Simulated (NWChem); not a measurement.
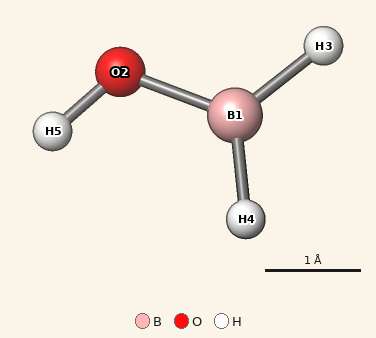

Figure 1. The input geometry (ball-and-stick view, seen at a tilt; atoms are numbered from 1 in the order of the input).

# Run report: BH₃O, single-point calculation

- system: BH₃O
- method: BLYP/pcseg-1, RKS, dispersion D2 (NWChem 7.3.0)

The input
```
start a
title "BH3O"
memory 2200 mb

geometry units angstrom noautosym nocenter noautoz
B        0.595080      -0.606930       4.528980
O        0.807440      -1.506160       5.510120
H        0.923300       0.521690       4.751290
H        0.098170      -0.942370       3.487490
H        0.526850      -2.396100       5.281650
end

basis spherical bse
B library pcseg-1
O library pcseg-1
H library pcseg-1
end

dft
xc becke88 lyp
disp vdw 2
grid fine
convergence energy 1e-08
iterations 100
mulliken
noprint "final vectors analysis"
end

task dft energy
```

Launch command:
```bash
nwchem a.nw > a.out
```

What the program printed
```
Northwest Computational Chemistry Package (NWChem) 7.3.0
             --------------------------------------------------------

           Job information
           ---------------

    nwchem branch   = 7.3.0
    use scalapack   = T
    input           = a.nw
    prefix          = a.
    data base       = ./a.db
    status          = startup
    nproc           =        1

           Memory information
           ------------------

    heap     =     72089596 doubles =      550.0 Mbytes
    stack    =     72089601 doubles =      550.0 Mbytes
    global   =    144179200 doubles =     1100.0 Mbytes (distinct from heap & stack)
    total    =    288358397 doubles =     2200.0 Mbytes
    verify   = yes
    hardfail = no

           Directory information
           ---------------------

  0 permanent = .
  0 scratch   = .

                                NWChem Input Module
                                -------------------

                                       BH3O
                                       ----

 Scaling coordinates for geometry "geometry" by  1.889725989
 (inverse scale =  0.529177249)

                             Geometry "geometry" -> ""
                             -------------------------

 Output coordinates in angstroms (scale by  1.889725989 to convert to a.u.)

  No.       Tag          Charge          X              Y              Z
 ---- ---------------- ---------- -------------- -------------- --------------
    1 B                    5.0000     0.59508000    -0.60693000     4.52898000
    2 O                    8.0000     0.80744000    -1.50616000     5.51012000
    3 H                    1.0000     0.92330000     0.52169000     4.75129000
    4 H                    1.0000     0.09817000    -0.94237000     3.48749000
    5 H                    1.0000     0.52685000    -2.39610000     5.28165000

      Atomic Mass
      -----------

      B                 11.009310
      O                 15.994910
      H                  1.007825

 Effective nuclear repulsion energy (a.u.)      30.4048254143

            Nuclear Dipole moment (a.u.)
            ----------------------------
        X                 Y               Z
 ---------------- ---------------- ----------------
    20.7553140668   -33.8274369010   151.6434997001

            XYZ format geometry
            -------------------
     5
 geometry
 B                     0.59508000    -0.60693000     4.52898000
 O                     0.80744000    -1.50616000     5.51012000
 H                     0.92330000     0.52169000     4.75129000
 H                     0.09817000    -0.94237000     3.48749000
 H                     0.52685000    -2.39610000     5.28165000

 ==============================================================================
                                internuclear distances
 ------------------------------------------------------------------------------
       center one      |      center two      | atomic units |  angstroms
 ------------------------------------------------------------------------------
    2 O                |   1 B                |     2.54682  |     1.34772
    3 H                |   1 B                |     2.26052  |     1.19622
    4 H                |   1 B                |     2.27093  |     1.20172
    5 H                |   2 O                |     1.81544  |     0.96069
 ------------------------------------------------------------------------------
                         number of included internuclear distances:          4
 ==============================================================================

 ==============================================================================
                                 internuclear angles
 ------------------------------------------------------------------------------
        center 1       |       center 2       |       center 3       |  degrees
 ------------------------------------------------------------------------------
    2 O                |   1 B                |   3 H                |   116.81
    2 O                |   1 B                |   4 H                |   120.65
    3 H                |   1 B                |   4 H                |   122.54
    1 B                |   2 O                |   5 H                |   113.51
 ------------------------------------------------------------------------------
                            number of included internuclear angles:          4
 ==============================================================================

                      Basis "ao basis" -> "" (spherical)
                      -----
  [basis functions not shown]

 Summary of "ao basis" -> "" (spherical)
 ------------------------------------------------------------------------------
       Tag                 Description            Shells   Functions and Types
 ---------------- ------------------------------  ------  ---------------------
 B                          pcseg-1                  6       14   3s2p1d
 O                          pcseg-1                  6       14   3s2p1d
 H                          pcseg-1                  3        5   2s1p

                                 NWChem DFT Module
                                 -----------------

                                       BH3O

 Summary of "ao basis" -> "ao basis" (spherical)
 ------------------------------------------------------------------------------
       Tag                 Description            Shells   Functions and Types
 ---------------- ------------------------------  ------  ---------------------
 B                          pcseg-1                  6       14   3s2p1d
 O                          pcseg-1                  6       14   3s2p1d
 H                          pcseg-1                  3        5   2s1p

  Caching 1-el integrals
  itol2e modified to match energy
  convergence criterion.
  tol_rho modified to match energy
  convergence criterion.

            General Information
            -------------------
          SCF calculation type: DFT
          Wavefunction type:  closed shell.
          No. of atoms     :     5
          No. of electrons :    16
           Alpha electrons :     8
            Beta electrons :     8
          Charge           :     0
          Spin multiplicity:     1
          Use of symmetry is: off; symmetry adaption is: off
          Maximum number of iterations: 100
          AO basis - number of functions:    43
                     number of shells:    21
          Convergence on energy requested:  1.00D-08
          Convergence on density requested:  1.00D-05
          Convergence on gradient requested:  5.00D-04

              XC Information
              --------------
                    Becke 1988 Exchange Functional  1.000
              Lee-Yang-Parr Correlation Functional  1.000

             Grid Information
             ----------------
          Grid used for XC integration:  fine
          Radial quadrature: Mura-Knowles
          Angular quadrature: Lebedev.
          Tag              B.-S. Rad. Rad. Pts. Rad. Cut. Ang. Pts.
          ---              ---------- --------- --------- ---------
          B                   0.85       70           8.0       590
          O                   0.60       70           8.0       590
          H                   0.35       60          10.0       590
          Grid pruning is: on
          Number of quadrature shells:   320
          Spatial weights used:  Erf1

          Convergence Information
          -----------------------
          Convergence aids based upon iterative change in
          total energy or number of iterations.
          Levelshifting, if invoked, occurs when the
          HOMO/LUMO gap drops below (HL_TOL):  1.00D-02
          DIIS, if invoked, will attempt to extrapolate
          using up to (NFOCK): 10 stored Fock matrices.

                    Damping( 0%)  Levelshifting(0.5)       DIIS
                  --------------- ------------------- ---------------
          dE  on:    start            ASAP                start
          dE off:    2 iters        100 iters           100 iters

      Screening Tolerance Information
      -------------------------------
          Density screening/tol_rho:  1.00D-11
          AO Gaussian exp screening on grid/accAOfunc:  18
          CD Gaussian exp screening on grid/accCDfunc:  20
          XC Gaussian exp screening on grid/accXCfunc:  20
          Schwarz screening/accCoul:  1.00D-09

      Dispersion Parameters
      ---------------------

          s6 scale factor :        1.200000000000
              vdW contrib :       -0.001639974637

      Superposition of Atomic Density Guess
      -------------------------------------

 Sum of atomic energies:        -100.75349683

      Non-variational initial energy
      ------------------------------

 Total energy =    -101.427515
 1-e energy   =    -196.348858
 2-e energy   =      64.516518
 HOMO         =      -0.374971
 LUMO         =       0.006158

   Time after variat. SCF:      0.1

     ---------------------------------------------
      Total Density - Mulliken Population Analysis
     ---------------------------------------------

    Atom       Charge   Shell Charges
 -----------   ------   -------------------------------------------------------
    1 B    5     4.60   2.00  0.72  0.40  1.19  0.23  0.06
    2 O    8     8.63   2.00  0.93  0.78  3.17  1.74  0.01
    3 H    1     1.06   0.77  0.29  0.01
    4 H    1     1.08   0.76  0.31  0.01
    5 H    1     0.63   0.54  0.04  0.05
   Time prior to 1st pass:      0.1

 Grid_pts file          = ./a.gridpts.0
 Record size in doubles =  12289        No. of grid_pts per rec  =   3070
 Max. records in memory =     69        Max. recs in file   = *********

           Memory utilization after 1st SCF pass:
           Heap Space remaining (MW):       37.68            37684676
          Stack Space remaining (MW):       72.09            72089212

   convergence    iter        energy       DeltaE   RMS-Dens  Diis-err    time
 ---------------- ----- ----------------- --------- --------- ---------  ------
 d= 0,ls=0.0,diis     1   -101.8106514433 -1.32D+02  2.92D-02  3.90D-01     0.5
 d= 0,ls=0.0,diis     2   -101.6924588010  1.18D-01  1.94D-02  1.64D+00     0.8
 d= 0,ls=0.0,diis     3   -101.8555721917 -1.63D-01  2.58D-03  2.90D-02     1.1
 d= 0,ls=0.0,diis     4   -101.8583577849 -2.79D-03  6.03D-04  8.49D-04     1.4
 d= 0,ls=0.0,diis     5   -101.8584632864 -1.06D-04  1.57D-04  4.78D-05     1.7
  Resetting Diis
 d= 0,ls=0.0,diis     6   -101.8584707234 -7.44D-06  2.34D-05  1.54D-06     2.1
 d= 0,ls=0.0,diis     7   -101.8584709209 -1.97D-07  9.05D-06  3.33D-08     2.4
 d= 0,ls=0.0,diis     8   -101.8584709115  9.37D-09  5.13D-06  1.38D-07     2.7

         Total DFT energy =     -101.858470911484
      One electron energy =     -198.266900119963
           Coulomb energy =       79.740463503766
    Exchange-Corr. energy =      -13.735219734976
 Nuclear repulsion energy =       30.404825414327

    Dispersion correction =       -0.001639974637

 Numeric. integr. density =       15.999999921354

     Total iterative time =      2.6s

     ---------------------------------------------
      Total Density - Mulliken Population Analysis
     ---------------------------------------------

    Atom       Charge   Shell Charges
 -----------   ------   -------------------------------------------------------
    1 B    5     4.85   1.99  0.66  0.32  1.53  0.29  0.06
    2 O    8     8.25   1.99  0.92  0.78  2.99  1.55  0.01
    3 H    1     1.04   0.79  0.25  0.01
    4 H    1     1.08   0.79  0.28  0.01
    5 H    1     0.78   0.69  0.03  0.05

     -------------------------------------------
      Total Density - Lowdin Population Analysis
     -------------------------------------------

    Atom       Charge   Shell Charges
 -----------   ------   -------------------------------------------------------
    1 B    5     4.95   1.98  0.50  0.34  1.42  0.57  0.14
    2 O    8     8.09   1.99  0.81  0.64  2.81  1.82  0.03
    3 H    1     1.05   0.69  0.33  0.02
    4 H    1     1.07   0.70  0.35  0.02
    5 H    1     0.85   0.57  0.14  0.13

 center of mass
 --------------
 x =   1.32327386 y =  -2.11527077 z =   9.54193222

 moments of inertia (a.u.)
 ------------------
          66.607075879101           2.756360094524          -7.972836888251
           2.756360094524          34.749176975552          24.486205710044
          -7.972836888251          24.486205710044          37.223980007539

     Multipole analysis of the density
     ---------------------------------

     L   x y z        total         alpha         beta         nuclear
     -   - - -        -----         -----         ----         -------
     0   0 0 0     -0.000000     -8.000000     -8.000000     16.000000

     1   1 0 0     -0.187908    -10.471611    -10.471611     20.755314
     1   0 1 0     -0.626422     16.600507     16.600507    -33.827437
     1   0 0 1     -0.137543    -75.890522    -75.890522    151.643500

     2   2 0 0    -10.234029    -19.626190    -19.626190     29.018351
     2   1 1 0     -0.170021     22.070143     22.070143    -44.310307
     2   1 0 1     -2.643643   -102.347459   -102.347459    202.051275
     2   0 2 0     -5.838251    -50.934729    -50.934729     96.031207
     2   0 1 1     -5.576568    164.337552    164.337552   -334.251673
     2   0 0 2    -13.832919   -735.561507   -735.561507   1457.290096

 Task  times  cpu:        2.7s     wall:        2.7s
 Total times  cpu:        2.7s     wall:        2.7s
```

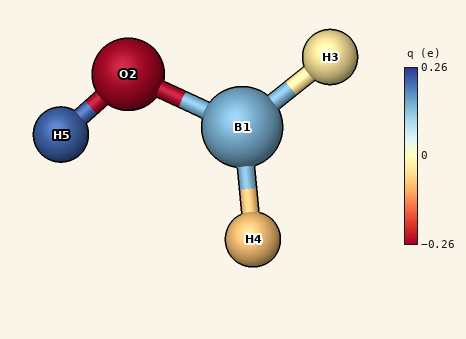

Figure 2. Mulliken charges, as the colour of each atom (ball-and-stick view, seen on its broad side; atoms are numbered from 1 in the order of the input). By element: B +0.15, O −0.25 and H −0.08 to +0.22 e.

Summary

```json
{"quantity": "outcome", "value": "converged"}
{"quantity": "total energy", "value": "−101.858471 hartree"}
{"quantity": "dispersion energy", "value": "−0.001640 hartree"}
{"quantity": "basis functions", "value": "43"}
{"quantity": "dipole moment", "value": "1.70 D"}
{"quantity": "hardware", "value": "1 thread of Intel Xeon @ 2.50GHz (Skylake/Cascade Lake), 16 GiB of memory available, shared host"}
{"quantity": "wall time", "value": "3.3 s"}
{"quantity": "peak memory", "value": "0.11 GiB"}
```
